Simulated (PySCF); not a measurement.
**C3H11FSi2: density, localisation and related maps**

Input file:

```
{"job": {"kind": "uv", "xc": "B3LYP", "basis": "def2-SVPD", "nstates": 8, "ntriplets": 3}, "charge": 0, "multiplicity": 1}
C      0.885689    -1.547540    -0.576473
C      0.265108    -1.030248     0.708784
F     -0.727296    -1.930599     1.095783
C     -0.344197     0.358532     0.611401
Si    -1.812673     0.437042    -0.611482
Si     0.976293     1.697036     0.316227
H      1.735477    -0.929270    -0.850637
H      1.222695    -2.572352    -0.433551
H      0.153029    -1.531827    -1.379223
H      1.005263    -1.072271     1.521804
H     -0.771939     0.564184     1.600024
H     -2.567802     1.652588    -0.302081
H     -1.317367     0.523319    -1.989769
H     -2.667003    -0.737953    -0.469673
H      1.425990     1.693282    -1.077731
H      0.401277     3.000971     0.642901
H      2.130459     1.437136     1.183788
```

Launched as:

```sh
OMP_NUM_THREADS=1 python probes_run.py task.json out
```

Geometry: GFN2-xTB.

Computed with B3LYP/def2-SVPD, SCF density, gas phase in PySCF 2.14.0.

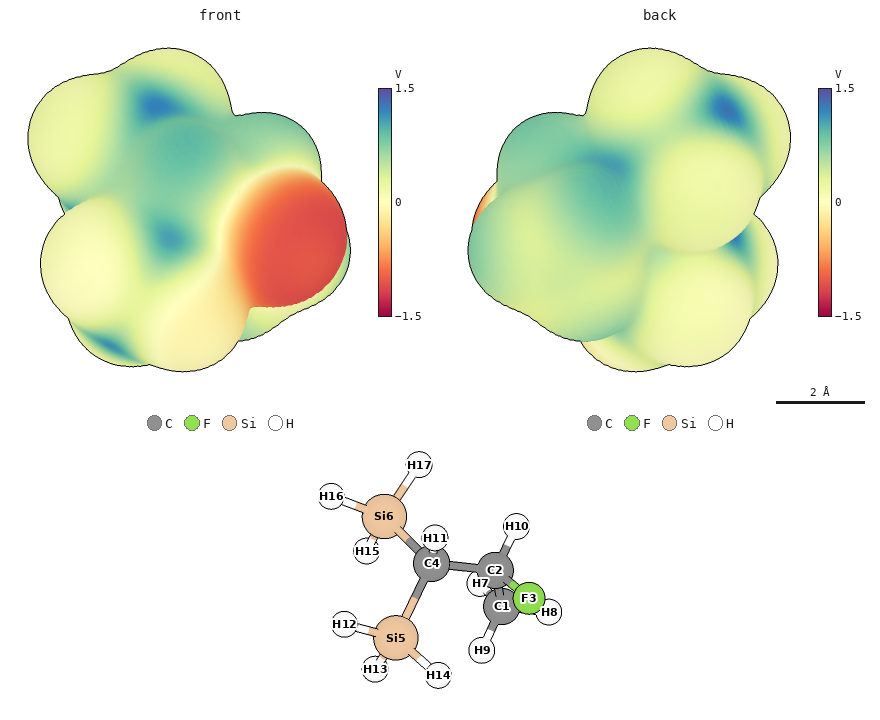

Figure 1. The molecular electrostatic potential painted on the density surface at 0.002 e/bohr³, seen from the front and from behind; red is negative and blue positive. The bare structure is drawn below in the same view.

Question: Describe the electrostatic potential map.

Answer: The most negative region (about −1.1 V) lies over F3, the most positive (about +1.2 V) over Si5 and Si6.

Question: What dipole moment does the calculation give?

Answer: Its dipole moment is 1.45 D.

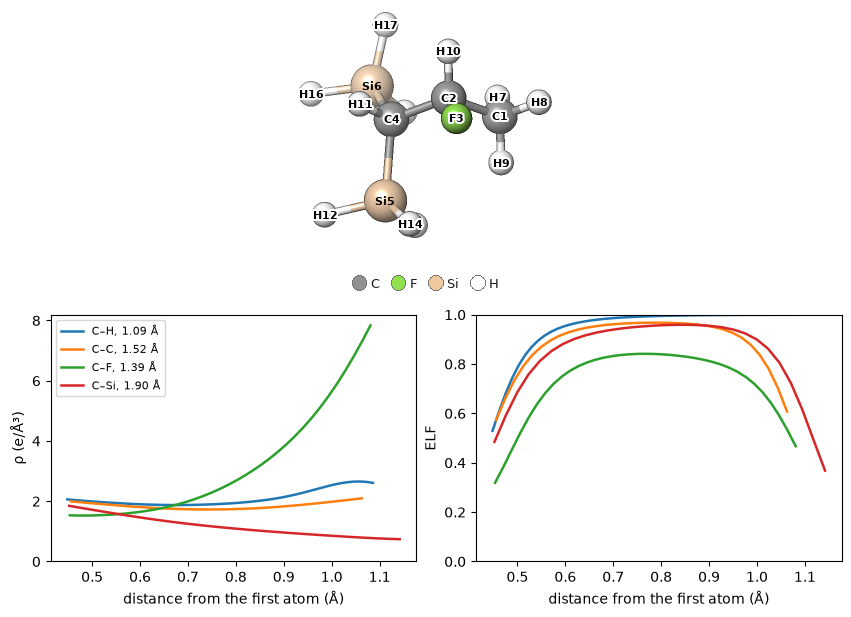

Figure 2. Total electron density and electron localisation function along straight lines between neighbouring atoms. The curves leave out the atomic cores. The structure is drawn too.

Question: What kind of bonding do the profiles show?

Answer: C–H (1.09 Å): the density is about 1.9 e/Å³ at the midpoint; the ELF climbs to about 1 towards the hydrogen, as it does in any bond to H (an ordinary covalent bond to hydrogen).
C–C (1.52 Å): the density is about 1.7 e/Å³ at the midpoint; the ELF peaks at about 0.95 between the atoms: a covalent bond.
C–F (1.39 Å): ρ is about 2 e/Å³ halfway, with its minimum of 1.5 e/Å³ about 0.5 Å from C; the ELF peaks at about 0.85 between the atoms; a shared but strongly polarised pair.
C–Si (1.90 Å): ρ is about 0.9 e/Å³ halfway; the ELF peaks at about 0.95 between the atoms: a covalent bond.

Cost: the TDDFT B3LYP/def2-SVPD run behind this (17 atoms in its input) needed 75 s of wall time on one thread of Arm Neoverse N1, with a peak memory of 0.88 GiB. The host was shared with other jobs, which can slow a run.
